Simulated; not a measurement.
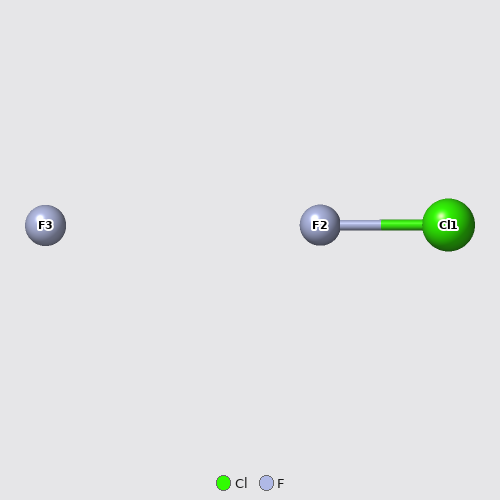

The system is Cl⁻ + F₂; the picture shows the reference structure. Coordinates scanned: (1) distance Cl1–F2; (2) distance F2–F3. Nothing is relaxed (the angle Cl1–F2–F3 is fixed at 180 degrees). Grid: 17 × 17 points. Points are written as (first, second). Energies are in eV, from Cl with charge -1 far from the relaxed FF (each part in its own basis). The reference is spin-restricted, so regions where a bond is pulled apart into radicals lie too high. All numbers below come from RHF/def2-TZVPD.

Its coordinates:

```yaml
atoms:
  - { symbol: Cl, position_ang: [-1.5680, 0.0000, 0.0000] }
  - { symbol: F, position_ang: [0.0000, 0.0000, 0.0000] }
  - { symbol: F, position_ang: [3.3600, 0.0000, 0.0000] }
```

Range: distance Cl1–F2 from 1.296 to 3.696 Å; distance F2–F3 from 0.960 to 3.360 Å.

Question: Predict the map.

Answer: The lowest grid point is at (1.568 Å, 3.360 Å), −0.6 eV from Cl with charge -1 far from the relaxed FF (each part in its own basis). It lies in a valley that leaves the map towards separated partners. Some other grid points that lie below all their computed neighbours, which need not make them true minima: (3.314 Å, 1.356 Å) (0.5 eV higher). The highest grid point, (1.296 Å, 0.960 Å), lies 29.8 eV above the lowest. On the interpolated surface the lowest path from the side where the first distance is long, about (3.49 Å, 1.33 Å), to the side where the second distance is long, (1.568 Å, 3.360 Å), has its top at about (2.02 Å, 1.63 Å), about 0.93 eV above the start and 1.4 eV above the end.

```
distance F2–F3 ↓, distance Cl1–F2 →  1.361  1.568  1.825  2.115  2.432  2.771  3.128  3.503
                              3.360    0.7   −0.6    0.2    1.9    3.6    4.8    5.7    6.2
                              2.978    0.7   −0.6    0.2    1.9    3.5    4.6    5.4    5.9
                              2.611    0.7   −0.5    0.2    1.8    3.3    4.3    5.0    5.5
                              2.263    0.9   −0.4    0.3    1.6    2.8    3.7    4.3    4.6
                              1.935    1.5    0.1    0.4    1.3    2.1    2.7    3.0    3.3
                              1.631    3.5    1.6    1.0    0.9    1.0    1.1    1.2    1.3
                              1.356    8.9    5.1    2.3    0.8    0.2    0.0    0.0    0.0
                              1.121   18.0   10.8    5.8    3.4    2.4    2.0    1.9    1.9
                              0.960   26.7   18.9   13.4   10.6    9.5    9.1    9.0    8.9
```

The table holds every second grid line.

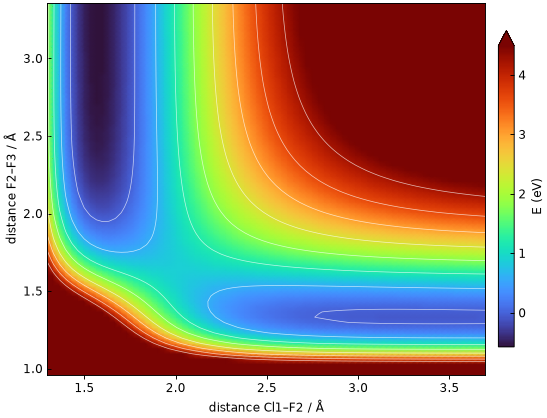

In the figure: a smooth colour map with a few white contour lines, one colour for all values above the top of the scale. Between grid points the surface is interpolated.

The whole map (289 points run) took 8 min on 1 thread of Intel(R) Xeon(R) 6975P-C (Granite Rapids) (shared host).
